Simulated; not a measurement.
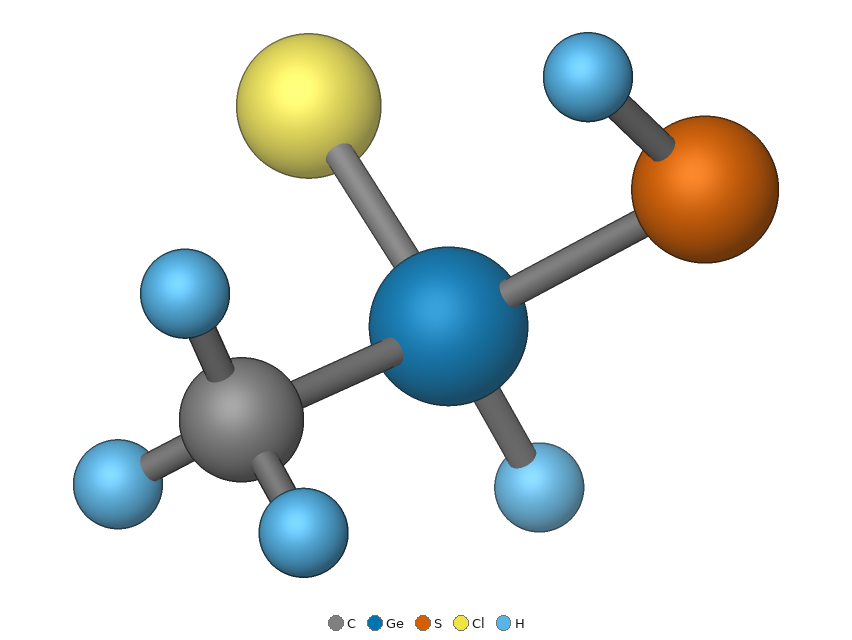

The computed structure is the end point of a PBE0-D4/def2-TZVP optimisation. Program: an electronic-structure code.

Compare HOMO energy (eV), dipole (D), HOMO–LUMO gap (eV) at these levels: B3LYP-D4/def2-TZVPP; PBE-D4/def2-TZVPP; r2SCAN-D4/def2-TZVPP; ωB97M-V/def2-TZVPP.

```json
{"level": "B3LYP-D4/def2-TZVPP", "HOMO energy (eV)": "−7.37", "dipole (D)": "2.44", "HOMO–LUMO gap (eV)": "6.83"}
{"level": "PBE-D4/def2-TZVPP", "HOMO energy (eV)": "−6.38", "dipole (D)": "2.39", "HOMO–LUMO gap (eV)": "5.16"}
{"level": "r2SCAN-D4/def2-TZVPP", "HOMO energy (eV)": "−6.68", "dipole (D)": "2.48", "HOMO–LUMO gap (eV)": "5.73"}
{"level": "ωB97M-V/def2-TZVPP", "HOMO energy (eV)": "−9.83", "dipole (D)": "2.43", "HOMO–LUMO gap (eV)": "11.56"}
```

Time and hardware: 4 timed runs behind this (inputs of 9 atoms) needed 3.4 to 16 s of wall time each, on 2 threads of AMD EPYC 7R13. The hosts were shared, and the program was a development build.
